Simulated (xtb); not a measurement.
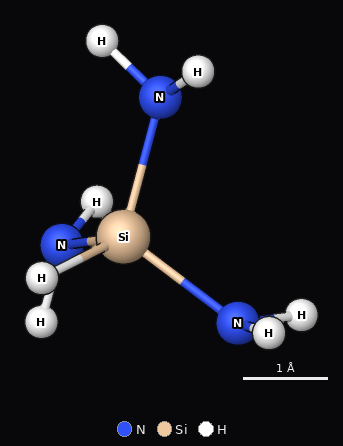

Fig. 1: The structure as given in the input (ball-and-stick view, seen at a tilt). Bond lengths as drawn: H–N 1.01 Å, H–Si 1.46 Å and N–Si 1.72 to 1.73 Å.

**Run report: SiN3H7, frequency calculation (part 1 of 2)**

SiN3H7, computed with GFN2-xTB (xtb 6.7.1 later snapshot).

The geometry was optimised with GFN2-xTB.

Output
```
* xtb version 6.7.1
   ID    Z sym.   atoms
    1    7 N      1, 3, 4
    2   14 Si     2
    3    1 H      5-11

           -------------------------------------------------
          |                Calculation Setup                |
           -------------------------------------------------

          program call               : xtb geom.xyz --input xtb.inp -c 0 --hess -P 1
          coordinate file            : geom.xyz
          omp threads                :                     1

           -------------------------------------------------
          |                 G F N 2 - x T B                 |
           -------------------------------------------------

      * Hamiltonian:
        H0-scaling (s, p, d)           1.850000    2.230000    2.230000
        zeta-weighting                 0.500000
      * Dispersion:
        s8                             2.700000
        a1                             0.520000
        a2                             5.000000
        s9                             5.000000
      * Repulsion:
        kExp                           1.500000    1.000000
        rExp                           1.000000
      * Coulomb:
        alpha                          2.000000
        third order                    shell-resolved
        anisotropic                    true
        a3                             3.000000
        a5                             4.000000
        cn-shift                       1.200000
        cn-exp                         4.000000
        max-rad                        5.000000

          ...................................................
          :                      SETUP                      :
          :.................................................:
          :  # basis functions                  29          :
          :  # atomic orbitals                  28          :
          :  # shells                           16          :
          :  # electrons                        26          :
          :  max. iterations                   250          :
          :  Hamiltonian                  GFN2-xTB          :
          :  restarted?                      false          :
          :  GBSA solvation                  false          :
          :  PC potential                    false          :
          :  electronic temp.          300.0000000     K    :
          :  accuracy                    1.0000000          :
          :  -> integral cutoff          0.2500000E+02      :
          :  -> integral neglect         0.1000000E-07      :
          :  -> SCF convergence          0.1000000E-05 Eh   :
          :  -> wf. convergence          0.1000000E-03 e    :
          :  Broyden damping             0.4000000          :
          :  net charge                          0          :
          :  unpaired electrons                  0          :
          ...................................................

 iter      E             dE          RMSdq      gap      omega  full diag
   1    -14.2506560 -0.142507E+02  0.456E+00    6.71       0.0  T
   2    -14.2694474 -0.187915E-01  0.294E+00    7.14       1.0  T
   3    -14.2706932 -0.124576E-02  0.131E+00    6.80       1.0  T
   4    -14.2702901  0.403067E-03  0.995E-01    7.24       1.0  T
   5    -14.2735013 -0.321116E-02  0.224E-01    6.98       1.0  T
   6    -14.2735185 -0.172853E-04  0.629E-02    6.98       1.0  T
   7    -14.2735160  0.252805E-05  0.263E-02    6.99       1.1  T
   8    -14.2735195 -0.349083E-05  0.482E-03    6.98       6.3  T
   9    -14.2735195  0.186938E-08  0.101E-03    6.98      29.8  T
  10    -14.2735195 -0.650806E-08  0.508E-04    6.98      59.4  T
  11    -14.2735195 -0.742041E-09  0.104E-04    6.98     290.6  T

   *** convergence criteria satisfied after 11 iterations ***

         #    Occupation            Energy/Eh            Energy/eV
      -------------------------------------------------------------
         1        2.0000           -0.7128767             -19.3984
       ...           ...                  ...                  ...
         7        2.0000           -0.4896977             -13.3254
         8        2.0000           -0.4495578             -12.2331
         9        2.0000           -0.4409530             -11.9989
        10        2.0000           -0.4159028             -11.3173
        11        2.0000           -0.3732216             -10.1559
        12        2.0000           -0.3699197             -10.0660
        13        2.0000           -0.3663219              -9.9681 (HOMO)
        14                         -0.1098054              -2.9880 (LUMO)
        15                         -0.0986222              -2.6836
        16                         -0.0784584              -2.1350
        17                          0.0376339               1.0241
        18                          0.0463206               1.2604
       ...                                ...                  ...
        28                          0.7587462              20.6465
      -------------------------------------------------------------
                  HL-Gap            0.2565165 Eh            6.9802 eV
             Fermi-level           -0.2380636 Eh           -6.4780 eV

 SCC (total)                   0 d,  0 h,  0 min,  0.003 sec
 SCC setup                      ...        0 min,  0.000 sec (  1.611%)
 Dispersion                     ...        0 min,  0.000 sec (  0.953%)
 classical contributions        ...        0 min,  0.000 sec (  0.186%)
 integral evaluation            ...        0 min,  0.000 sec ( 13.115%)
 iterations                     ...        0 min,  0.002 sec ( 56.335%)
 molecular gradient             ...        0 min,  0.001 sec ( 25.327%)
 printout                       ...        0 min,  0.000 sec (  2.208%)

         :::::::::::::::::::::::::::::::::::::::::::::::::::::
         ::                     SUMMARY                     ::
         :::::::::::::::::::::::::::::::::::::::::::::::::::::
         :: total energy             -14.102771091872 Eh    ::
         :: gradient norm              0.000085309207 Eh/a0 ::
         :: HOMO-LUMO gap              6.980168505974 eV    ::
         ::.................................................::
         :: SCC energy               -14.273511470702 Eh    ::
         :: -> isotropic ES            0.052727680023 Eh    ::
         :: -> anisotropic ES          0.007088543217 Eh    ::
         :: -> anisotropic XC          0.005608274196 Eh    ::
         :: -> dispersion             -0.005629548510 Eh    ::
         :: repulsion energy           0.170740378829 Eh    ::
         :: add. restraining           0.000000000000 Eh    ::
         :: total charge               0.000000000000 e     ::
         :::::::::::::::::::::::::::::::::::::::::::::::::::::

           -------------------------------------------------
          |                Numerical Hessian                |
           -------------------------------------------------
step length          :   0.00500
SCC accuracy         :   3.00000
Hessian scale factor :   1.00000
frozen atoms in %    :   0.00000    0
RMS gradient         :   0.00009
estimated CPU  time      0.00 min

writing file <hessian>, containing the non-mass-weighted Hessian matrix in atomic units (Eₕ/Bohr²).

 projected vibrational frequencies (cm⁻¹)
eigval :       -0.00    -0.00    -0.00    -0.00     0.00     0.00
eigval :      147.51   175.64   211.16   226.78   248.51   278.11
eigval :      548.76   563.76   592.95   654.89   695.90   773.86
eigval :      812.35   814.21   845.49   912.87   950.08  1529.61
eigval :     1536.43  1540.32  2232.80  3475.28  3479.79  3484.97
eigval :     3510.12  3513.83  3524.77
           -------------------------------------------------
          |                Property Printout                |
           -------------------------------------------------

    * Orbital Energies and Occupations

         #    Occupation            Energy/Eh            Energy/eV
      -------------------------------------------------------------
         1        2.0000           -0.7128764             -19.3984
         2        2.0000           -0.5725837             -15.5808
         3        2.0000           -0.5693716             -15.4934
         4        2.0000           -0.5465601             -14.8727
         5        2.0000           -0.5001436             -13.6096
         6        2.0000           -0.4941923             -13.4477
         7        2.0000           -0.4896977             -13.3254
         8        2.0000           -0.4495579             -12.2331
         9        2.0000           -0.4409530             -11.9989
        10        2.0000           -0.4159026             -11.3173
        11        2.0000           -0.3732216             -10.1559
        12        2.0000           -0.3699200             -10.0660
        13        2.0000           -0.3663219              -9.9681 (HOMO)
        14                         -0.1098051              -2.9879 (LUMO)
        15                         -0.0986219              -2.6836
        16                         -0.0784578              -2.1349
        17                          0.0376340               1.0241
        18                          0.0463209               1.2605
        19                          0.0513922               1.3985
        20                          0.1511207               4.1122
        21                          0.1552907               4.2257
        22                          0.2380085               6.4765
        23                          0.2431072               6.6153
        24                          0.2626438               7.1469
       ...                                ...                  ...
        28                          0.7587464              20.6465
      -------------------------------------------------------------
                  HL-Gap            0.2565168 Eh            6.9802 eV
             Fermi-level           -0.2380635 Eh           -6.4780 eV

     #   Z          covCN         q      C6AA      α(0)
     1   7          2.541    -0.415    30.827     8.246
     2  14          3.381     0.514   108.314    20.587
     3   7          2.541    -0.424    31.094     8.281
     4   7          2.541    -0.426    31.139     8.287
     5   1          0.861     0.135     1.509     1.924
     6   1          0.861     0.145     1.432     1.875
     7   1          0.918    -0.095     5.397     3.633
     8   1          0.861     0.138     1.484     1.908
     9   1          0.861     0.147     1.423     1.868
    10   1          0.861     0.137     1.494     1.915
    11   1          0.861     0.145     1.437     1.878

 Mol. C6AA /au·bohr⁶  :       1322.745820
 Mol. C8AA /au·bohr⁸  :      39075.369276
 Mol. α(0) /au        :         60.403485

Wiberg/Mayer (AO) data.
largest (>0.10) Wiberg bond orders for each atom

 ---------------------------------------------------------------------------
     #   Z sym  total        # sym  WBO       # sym  WBO       # sym  WBO
 ---------------------------------------------------------------------------
     1   7      3.167 --     2      1.090     5      0.977     6      0.972
     2  14      4.119 --     1      1.090     3      1.076     4      1.070
                             7      0.865
     3   7      3.148 --     2      1.076     8      0.978     9      0.970
     4   7      3.144 --     2      1.070    10      0.975    11      0.969
     5   1      0.982 --     1      0.977
     6   1      0.979 --     1      0.972
     7   1      0.991 --     2      0.865
     8   1      0.981 --     3      0.978
     9   1      0.978 --     3      0.970
    10   1      0.981 --     4      0.975
    11   1      0.979 --     4      0.969
```

The xtb run behind this (11 atoms in its input) took 0.16 s of wall time on one thread of Arm Neoverse V2. The command was `xtb geom.xyz --input xtb.inp -c 0 --hess -P 1 > run.log 2> xtb.err`. The host was shared with other jobs, which can slow a run.
